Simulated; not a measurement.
# Single-point calculation, with input and output: C₆H₃F₄ (charge +1)

C₆H₃F₄, charge +1, computed with RKS PBE0-D4/def2-SVP.

The geometry comes from this level: PBE0-D4/def2-TZVP.

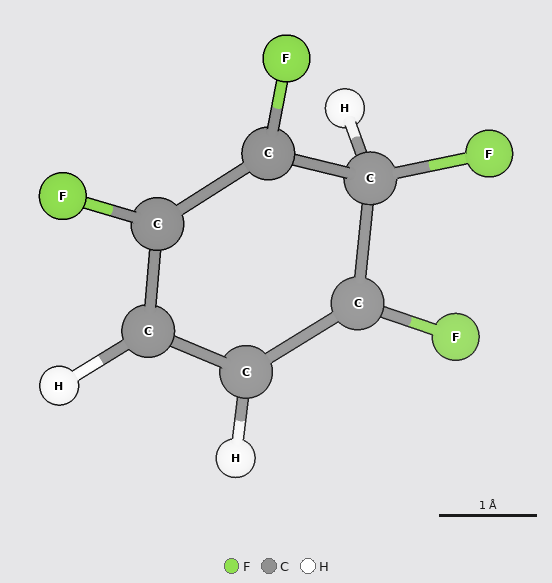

*The structure as given in the input (ball-and-stick view, seen at a tilt).*

Bond lengths as drawn: C–C 1.36 to 1.49 Å, C–F 1.28 to 1.34 Å and C–H 1.08 to 1.12 Å.

**Key numbers**

| quantity | value |
| --- | --- |
| outcome | converged |
| total energy | −17097.8469 eV |
| mean-field energy | −17097.5688 eV |
| SCF solution under orbital rotations | stable |
| hardware | 4 threads of Intel Xeon @ 2.50GHz (Skylake/Cascade Lake), 189 GiB of memory available, shared host |
| wall time | 5.1 s (CPU time 17 s) |
| peak memory | 0.39 GiB |

**Input file**
```yaml
crystal:
  periodic: [false, false, false]
  atoms:
    - { symbol: F, position_ang: [0.94911351, 2.56578559, 0.46929509] }
    - { symbol: C, position_ang: [0.72824997, 1.2901229, 0.28023358] }
    - { symbol: C, position_ang: [-0.54672444, 0.80120425, 0.23028121] }
    - { symbol: F, position_ang: [-1.5821905, 1.54831185, 0.35047992] }
    - { symbol: C, position_ang: [-0.78509494, -0.66595432, 0.14215865] }
    - { symbol: F, position_ang: [-1.90460239, -0.98764049, -0.5161443] }
    - { symbol: C, position_ang: [0.40808823, -1.46289441, -0.26012173] }
    - { symbol: F, position_ang: [0.17208388, -2.68714819, -0.5694912] }
    - { symbol: C, position_ang: [1.66541709, -0.94527118, -0.20809307] }
    - { symbol: C, position_ang: [1.80178736, 0.41974751, 0.0607902] }
    - { symbol: H, position_ang: [-0.89191653, -0.95338205, 1.22028345] }
    - { symbol: H, position_ang: [2.52854943, -1.56506633, -0.41690139] }
    - { symbol: H, position_ang: [2.79607936, 0.85896483, 0.08322958] }
total_charge: 1
basis:
  gaussian: { orbitals: def2-SVP }
hamiltonian:
  xc: pbe0
  dispersion: d4
```

Run as:
```bash
dft run input.yaml --threads 4 --pin off --max-ram 10240MiB --backend cpu --events-out ev --progress --plain --runs-dir out
```

**Log**
```
Engine: dft, x86_64-unknown-linux-gnu
Functional definition: PBE0
  parameter a = 0.25
  parameter kappa = 0.804
  parameter beta = 0.06672455060314922
  exchange = (1 - a)*pbe_x(kappa = kappa, mu = beta*pi^2/3) + a*exact_x
  correlation = pbe_c(beta = beta)
1714 factors; their error is unknown
mean field evaluation 1: about -17092.2868 eV, gradient 5.3e1 eV
mean field evaluation 2: about -17091.8116 eV, gradient 5.5e1 eV
mean field evaluation 4: about -17097.5725 eV, gradient 2.7e0 eV
mean field evaluation 8: about -17097.5859 eV, gradient 2.9e-1 eV
mean field evaluation 16: about -17097.5688 eV, gradient 7.2e-4 eV
mean field -17097.56878573 eV, -628.3240637271 hartree, gradient 3.3e-5 eV, S^2 0.000000; 0 other end points of the search recorded, 0 dependent functions left out
reference -17097.56880380 eV, -628.3240643914 hartree; 37, 37 occupied and 118, 118 virtual orbitals, 1714 factors
Total energy: -17097.84693511 eV, -628.3342855284 hartree
```
